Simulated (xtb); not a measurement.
# Frequency calculation of CH₇BOSSi (part 1 of 2)

CH₇BOSSi, SMILES OBCS[SiH3], computed with GFN2-xTB (xtb 6.7.1 later snapshot).

The geometry was optimised with GFN2-xTB.

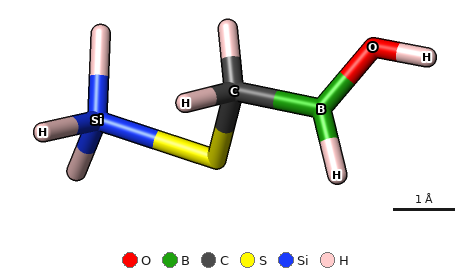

The structure (stick view, seen at a tilt).

Key numbers:

| quantity | value |
| --- | --- |
| outcome | converged |
| electrons treated | 30 |
| total energy | −16.043183 hartree |
| dispersion energy | −0.007642 hartree |
| basis functions | 39 |
| HOMO | −9.70 eV |
| LUMO | −5.92 eV |
| zero-point energy | 0.079273 hartree |
| dipole moment | 2.36 D |
| wavenumbers, lowest and highest | 29 and 3602 cm⁻¹ |
| hardware | 1 thread of Arm Neoverse V2, 128 GiB of memory available, shared host |
| peak memory | 0.072 GiB |

Input (struc.tmol):
```
$coord
     -1.471227377066      3.237951228240      4.224237087205  o
     -1.581814149879      2.976696591511      1.729288376645  b
      0.263201054638      0.959262775383      0.481974648086  c
     -1.632137556578     -1.375890694079     -1.274941524501  s
      1.359676843929     -3.707774937344     -2.674718356795  si
     -2.599374976206      4.414116768207      5.010948970148  h
     -2.977093433997      4.149366138147      0.445880879105  h
      1.378441824347     -0.070581270755      1.870639890767  h
      1.536196161231      1.823453429435     -0.887906716917  h
      3.029098696946     -2.143006117109     -4.218794675966  h
      2.765368518994     -4.715528085085     -0.524228924232  h
      0.074946538103     -5.652322016846     -4.117732122821  h
$end
```

File xtb.inp:
```
$chrg 0
$spin 0
$end
```

Command:
```bash
xtb struc.tmol --input xtb.inp --gfn 2 --hess | tee struc.out
```

What the program printed:
```
* xtb version 6.7.1
   ID    Z sym.   atoms
    1    8 o      1
    2    5 b      2
    3    6 c      3
    4   16 s      4
    5   14 si     5
    6    1 h      6-12

           -------------------------------------------------
          |                Calculation Setup                |
           -------------------------------------------------

          program call               : xtb struc.tmol --input xtb.inp --gfn 2 --hess
          coordinate file            : struc.tmol
          omp threads                :                     1

           -------------------------------------------------
          |                 G F N 2 - x T B                 |
           -------------------------------------------------

      * Hamiltonian:
        H0-scaling (s, p, d)           1.850000    2.230000    2.230000
        zeta-weighting                 0.500000
      * Dispersion:
        s8                             2.700000
        a1                             0.520000
        a2                             5.000000
        s9                             5.000000
      * Repulsion:
        kExp                           1.500000    1.000000
        rExp                           1.000000
      * Coulomb:
        alpha                          2.000000
        third order                    shell-resolved
        anisotropic                    true
        a3                             3.000000
        a5                             4.000000
        cn-shift                       1.200000
        cn-exp                         4.000000
        max-rad                        5.000000

          ...................................................
          :                      SETUP                      :
          :.................................................:
          :  # basis functions                  39          :
          :  # atomic orbitals                  37          :
          :  # shells                           19          :
          :  # electrons                        30          :
          :  max. iterations                   250          :
          :  Hamiltonian                  GFN2-xTB          :
          :  restarted?                      false          :
          :  GBSA solvation                  false          :
          :  PC potential                    false          :
          :  electronic temp.          300.0000000     K    :
          :  accuracy                    1.0000000          :
          :  -> integral cutoff          0.2500000E+02      :
          :  -> integral neglect         0.1000000E-07      :
          :  -> SCF convergence          0.1000000E-05 Eh   :
          :  -> wf. convergence          0.1000000E-03 e    :
          :  Broyden damping             0.4000000          :
          :  net charge                          0          :
          :  unpaired electrons                  0          :
          ...................................................

 iter      E             dE          RMSdq      gap      omega  full diag
   1    -15.9426869 -0.159427E+02  0.869E+00    5.09       0.0  T
   2    -16.1545055 -0.211819E+00  0.460E+00    3.42       1.0  T
   3    -16.1629117 -0.840620E-02  0.267E+00    4.09       1.0  T
   4    -16.1725898 -0.967810E-02  0.976E-01    3.52       1.0  T
   5    -16.1766401 -0.405029E-02  0.563E-01    3.85       1.0  T
   6    -16.1767773 -0.137211E-03  0.273E-01    3.85       1.0  T
   7    -16.1769543 -0.177031E-03  0.106E-01    3.75       1.0  T
   8    -16.1770672 -0.112846E-03  0.347E-02    3.78       1.0  T
   9    -16.1770674 -0.256760E-06  0.142E-02    3.79       2.0  T
  10    -16.1770677 -0.294458E-06  0.102E-02    3.78       2.8  T
  11    -16.1770680 -0.281377E-06  0.531E-03    3.78       5.4  T
  12    -16.1770682 -0.176584E-06  0.286E-03    3.79      10.1  T
  13    -16.1770683 -0.912433E-07  0.603E-04    3.78      47.9  T
  14    -16.1770683 -0.165484E-08  0.157E-04    3.78     184.3  T

   *** convergence criteria satisfied after 14 iterations ***

         #    Occupation            Energy/Eh            Energy/eV
      -------------------------------------------------------------
         1        2.0000           -0.7381173             -20.0852
       ...           ...                  ...                  ...
         9        2.0000           -0.4731663             -12.8755
        10        2.0000           -0.4542888             -12.3618
        11        2.0000           -0.4411993             -12.0056
        12        2.0000           -0.4361989             -11.8696
        13        2.0000           -0.4234913             -11.5238
        14        2.0000           -0.3920871             -10.6692
        15        2.0000           -0.3565559              -9.7024 (HOMO)
        16                         -0.2174819              -5.9180 (LUMO)
        17                         -0.2011803              -5.4744
        18                         -0.1837211              -4.9993
        19                         -0.1813615              -4.9351
        20                         -0.1606326              -4.3710
       ...                                ...                  ...
        37                          0.6991023              19.0235
      -------------------------------------------------------------
                  HL-Gap            0.1390740 Eh            3.7844 eV
             Fermi-level           -0.2870189 Eh           -7.8102 eV

 SCC (total)                   0 d,  0 h,  0 min,  0.007 sec
 SCC setup                      ...        0 min,  0.000 sec (  1.220%)
 Dispersion                     ...        0 min,  0.000 sec (  0.802%)
 classical contributions        ...        0 min,  0.000 sec (  0.113%)
 integral evaluation            ...        0 min,  0.001 sec ( 12.143%)
 iterations                     ...        0 min,  0.004 sec ( 61.938%)
 molecular gradient             ...        0 min,  0.002 sec ( 22.855%)
 printout                       ...        0 min,  0.000 sec (  0.790%)

         :::::::::::::::::::::::::::::::::::::::::::::::::::::
         ::                     SUMMARY                     ::
         :::::::::::::::::::::::::::::::::::::::::::::::::::::
         :: total energy             -16.043183178993 Eh    ::
         :: gradient norm              0.000035828951 Eh/a0 ::
         :: HOMO-LUMO gap              3.784395156787 eV    ::
         ::.................................................::
         :: SCC energy               -16.177074233297 Eh    ::
         :: -> isotropic ES            0.061487805880 Eh    ::
         :: -> anisotropic ES          0.003920419111 Eh    ::
         :: -> anisotropic XC          0.003483788638 Eh    ::
         :: -> dispersion             -0.007642419179 Eh    ::
         :: repulsion energy           0.133891054304 Eh    ::
         :: add. restraining           0.000000000000 Eh    ::
         :: total charge              -0.000000000000 e     ::
         :::::::::::::::::::::::::::::::::::::::::::::::::::::

           -------------------------------------------------
          |                Numerical Hessian                |
           -------------------------------------------------
step length          :   0.00500
SCC accuracy         :   0.30000
Hessian scale factor :   1.00000
frozen atoms in %    :   0.00000    0
RMS gradient         :   0.00003
estimated CPU  time      0.01 min

writing file <hessian>, containing the non-mass-weighted Hessian matrix in atomic units (Eₕ/Bohr²).

 projected vibrational frequencies (cm⁻¹)
eigval :       -0.00    -0.00    -0.00     0.00     0.00     0.00
eigval :       29.17    40.35   117.52   133.79   227.60   352.20
eigval :      510.23   533.94   559.56   581.92   719.51   738.77
eigval :      762.51   770.61   796.56   831.79   884.18   997.90
eigval :     1074.81  1119.97  1173.81  1336.38  1437.73  2273.74
eigval :     2292.50  2376.18  2556.03  2971.12  2994.81  3601.76
           -------------------------------------------------
          |                Property Printout                |
           -------------------------------------------------

    * Orbital Energies and Occupations

         #    Occupation            Energy/Eh            Energy/eV
      -------------------------------------------------------------
         1        2.0000           -0.7381172             -20.0852
       ...           ...                  ...                  ...
         3        2.0000           -0.6666062             -18.1393
         4        2.0000           -0.6051973             -16.4683
         5        2.0000           -0.5746926             -15.6382
         6        2.0000           -0.5360830             -14.5876
         7        2.0000           -0.5044191             -13.7259
         8        2.0000           -0.4863448             -13.2341
         9        2.0000           -0.4731659             -12.8755
        10        2.0000           -0.4542887             -12.3618
        11        2.0000           -0.4411989             -12.0056
        12        2.0000           -0.4361986             -11.8696
        13        2.0000           -0.4234904             -11.5238
        14        2.0000           -0.3920869             -10.6692
        15        2.0000           -0.3565562              -9.7024 (HOMO)
        16                         -0.2174797              -5.9179 (LUMO)
        17                         -0.2011801              -5.4744
        18                         -0.1837207              -4.9993
        19                         -0.1813606              -4.9351
        20                         -0.1606321              -4.3710
        21                         -0.0792246              -2.1558
        22                         -0.0599149              -1.6304
        23                         -0.0300226              -0.8170
        24                          0.0252168               0.6862
        25                          0.0490392               1.3344
        26                          0.0595544               1.6206
       ...                                ...                  ...
        37                          0.6991026              19.0236
      -------------------------------------------------------------
                  HL-Gap            0.1390764 Eh            3.7845 eV
             Fermi-level           -0.2870179 Eh           -7.8102 eV

     #   Z          covCN         q      C6AA      α(0)
     1   8          1.594    -0.416    21.192     6.213
     2   5          2.652     0.346    16.625     6.870
     3   6          3.715    -0.081    22.186     6.729
     4  16          1.873    -0.354   156.559    21.060
     5  14          3.637     0.479    98.167    19.003
     6   1          0.806     0.307     0.700     1.314
     7   1          0.936    -0.108     5.862     3.786
     8   1          0.925     0.036     2.497     2.471
     9   1          0.925     0.032     2.555     2.500
    10   1          0.919    -0.081     4.934     3.474
    11   1          0.919    -0.080     4.897     3.461
    12   1          0.922    -0.080     4.923     3.470

 Mol. C6AA /au·bohr⁶  :       2361.959895
 Mol. C8AA /au·bohr⁸  :      82247.333083
 Mol. α(0) /au        :         80.350792

Wiberg/Mayer (AO) data.
largest (>0.10) Wiberg bond orders for each atom
```
